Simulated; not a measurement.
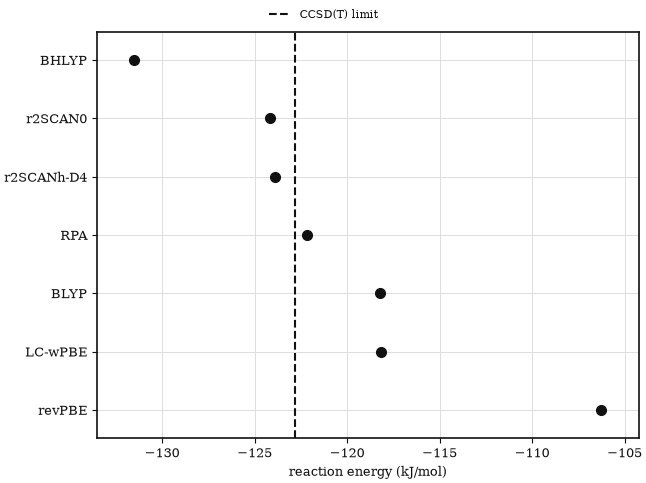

Electronic reaction energy of CH₅ClSSi (S[SiH2]CCl) + SiH₄O₂ (O[SiH2]O) → Si₂H₆SO₂ (O[SiH2]O[SiH2]S) + CH₃Cl (CCl) (SMILES in brackets) at several levels (functionals in def2-TZVPP unless a basis is named), isolated molecules at PBE0-D4 triple-zeta geometries, minima by their frequencies, no zero-point or thermal terms. The line is frozen-core CCSD(T) at the basis limit (MP2 extrapolated from triple and quadruple zeta, plus CCSD(T) less MP2 in a smaller set). RPA holds a correlation term that converges slowly with the basis, so part of the distance to the limit is basis error. No dispersion term is added to BHLYP, r2SCAN0, BLYP, LC-wPBE and revPBE.

> What range do the values span, the line included?

From −131.5 kJ/mol (BHLYP) to −106.2 kJ/mol (revPBE).

> What do zero-point energy and temperature add?

Zero-point change 3.4 kJ/mol; at 298.15 K and 1 bar the CCSD(T) limit plus thermal terms gives an enthalpy of reaction of −119.3 and a free energy of −118.4 kJ/mol (harmonic PBE0-D4 modes, ideal gas).

Caveats: one conformer of each flexible molecule.
